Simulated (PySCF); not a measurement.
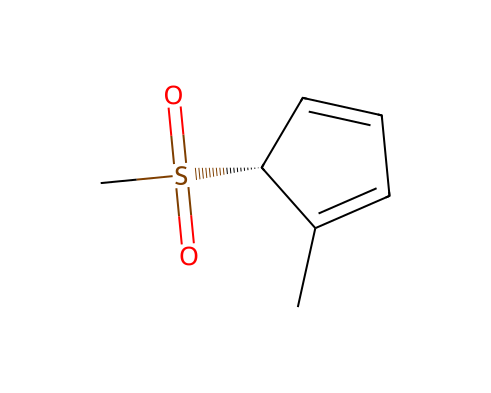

Transcribe the drawing into SMILES.

CC1=CC=C[C@H]1S(C)(=O)=O

What is the molecular formula?

C7H10O2S.

An optimisation with PBE0-D3(BJ)/def2-SVP gave a structure of which point group?

C1.

The parts below concern this one geometry. Atoms keep their numbers from picture to picture. The computed structure is the end point of a PBE0-D3(BJ)/def2-SVP optimisation. No frequency run is at hand to confirm it as a minimum.

Shape

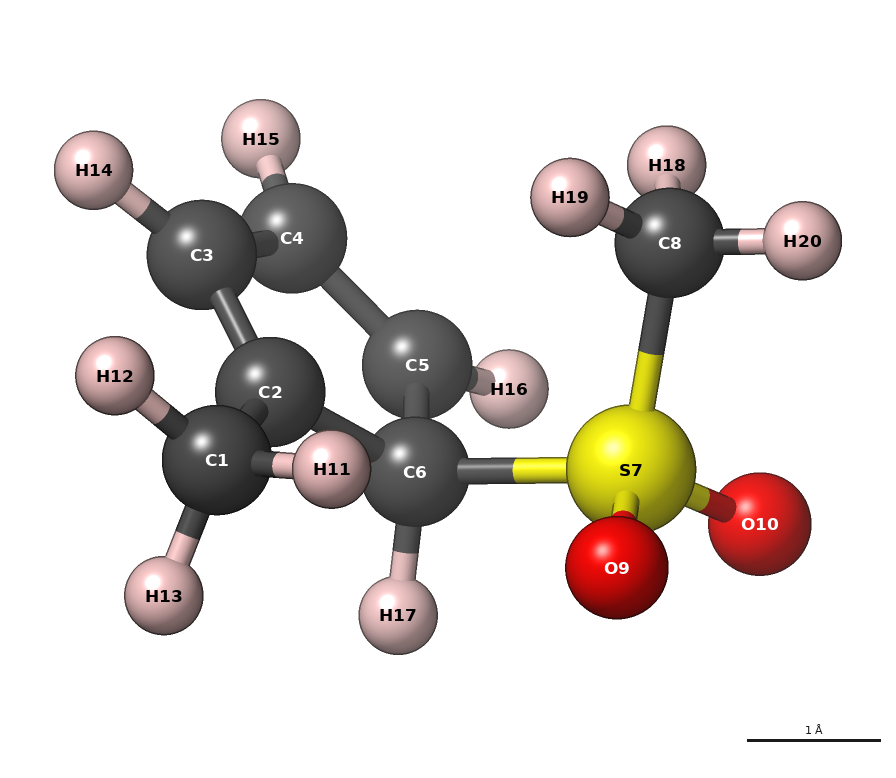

Numbered structure. No frequency run is at hand to confirm it as a minimum.

What is the geometry at C2?

C2 has 3 neighbours (C1 at 1.49, C3 at 1.35, C6 at 1.51 Å); the arrangement is trigonal planar.

How are the neighbours of atom 6 arranged?

C6 has 4 neighbours (C2 at 1.51, C5 at 1.49, S7 at 1.82, H17 at 1.11 Å); the arrangement is tetrahedral.

How are the neighbours of atom 5 arranged?

C5 has 3 neighbours (C4 at 1.35, C6 at 1.49, H16 at 1.09 Å); the arrangement is trigonal planar.

Describe the coordination of atom 1.

C1 has 4 neighbours (C2 at 1.49, H11 at 1.10, H12 at 1.10, H13 at 1.10 Å); the arrangement is tetrahedral.

What is the dihedral angle C1–C2–C3–C4?

178° in size, that is anti.

Ring current

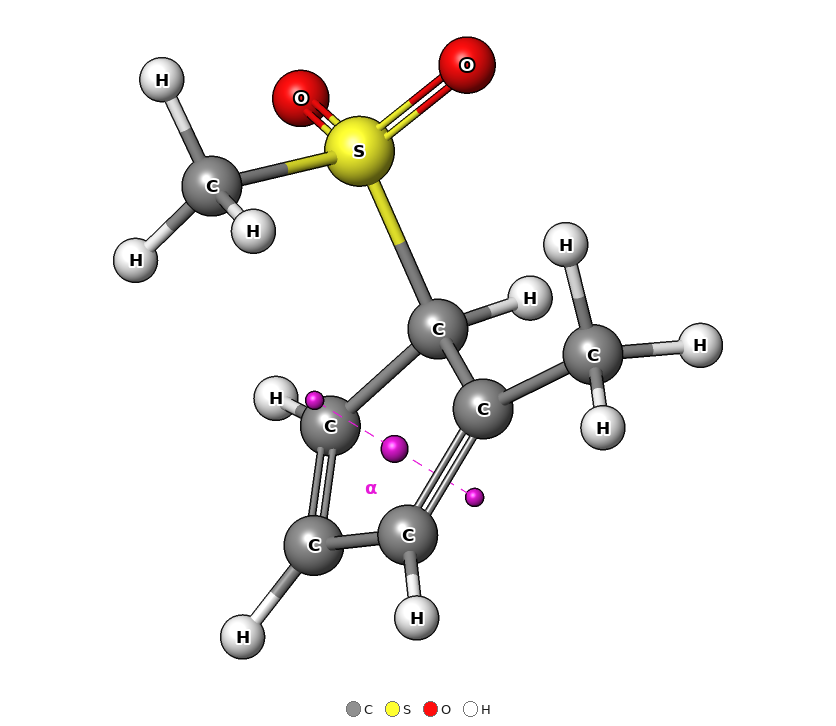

The small points mark where nucleus-independent chemical shifts (NICS) were computed: at the centre of each lettered ring and 1 Å above and below it. No frequency run is at hand to confirm it as a minimum. Properties computed with GIAO PBE0/pcSseg-1 NMR shielding, non-relativistic, IEF-PCM methanol (PySCF 2.14.0).

Give NICS(0), NICS(1) and the out-of-plane component NICS(1)zz for each ring (means of the two sides).

```
ring  members  NICS(0)  NICS(1)  NICS(1)zz
   α       C5     −1.5     −4.8       −7.9
```

Values in ppm.

Electronic properties

No frequency run is at hand to confirm it as a minimum. Method: PBE0/pcSseg-1 in acetone (IEF-PCM) (PySCF 2.14.0).

Give the LUMO energy (Kohn–Sham orbital) at this level.

−1.31 eV.

Estimate the dipole moment.

5.60 D.

Estimate the HOMO energy (Kohn–Sham orbital).

−6.58 eV.

Quadrupole coupling

No frequency run is at hand to confirm it as a minimum. Electric field gradients from the ground-state density, PBE0/pcSseg-1 in acetone (IEF-PCM) (PySCF 2.14.0), non-relativistic apart from any core potentials.

Give the largest field-gradient component, the quadrupole coupling constant and the asymmetry for 33S at S7 (Q = −67.81 mb), 17O at O9 (Q = −25.6 mb), 17O at O10 (Q = −25.6 mb).

```json
{"atom": "S7", "V_zz (a.u.)": "−0.147", "e²qQ/h (MHz)": "2.34", "η": "0.41"}
{"atom": "O9", "V_zz (a.u.)": "1.477", "e²qQ/h (MHz)": "−8.88", "η": "0.12"}
{"atom": "O10", "V_zz (a.u.)": "1.468", "e²qQ/h (MHz)": "−8.83", "η": "0.10"}
```

Wall-clock times with 20 atoms in the input: PBE0/pcSseg-1 NMR shielding (2 runs), 1.7 to 1.8 min each; PBE0-D3(BJ)/def2-SVP geometry optimisation, 8.4 min. They ran on one thread (processor not recorded). This isn't a like-for-like benchmark.
